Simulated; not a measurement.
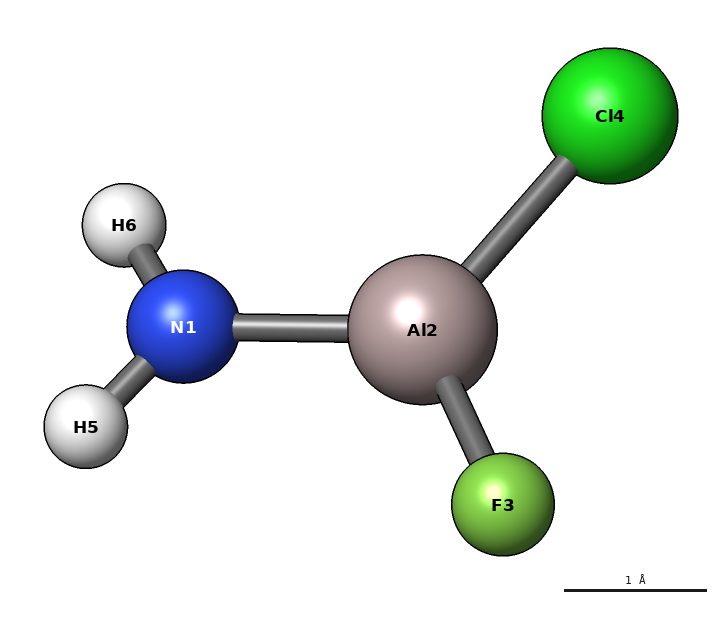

Atoms carry their numbers in the input. Computed geometry: PBE-D4/def2-SVP optimisation. No frequency run is at hand to confirm it as a minimum.

List the bonds and their lengths.

| bond | length (Å) |
| --- | --- |
| N1–Al2 | 1.763 |
| N1–H5 | 1.021 |
| N1–H6 | 1.022 |
| Al2–F3 | 1.672 |
| Al2–Cl4 | 2.100 |

Timing: the calculation behind this (6 atoms in its input) took 2.9 s of wall time on 4 threads (processor not recorded). The program was a development build.
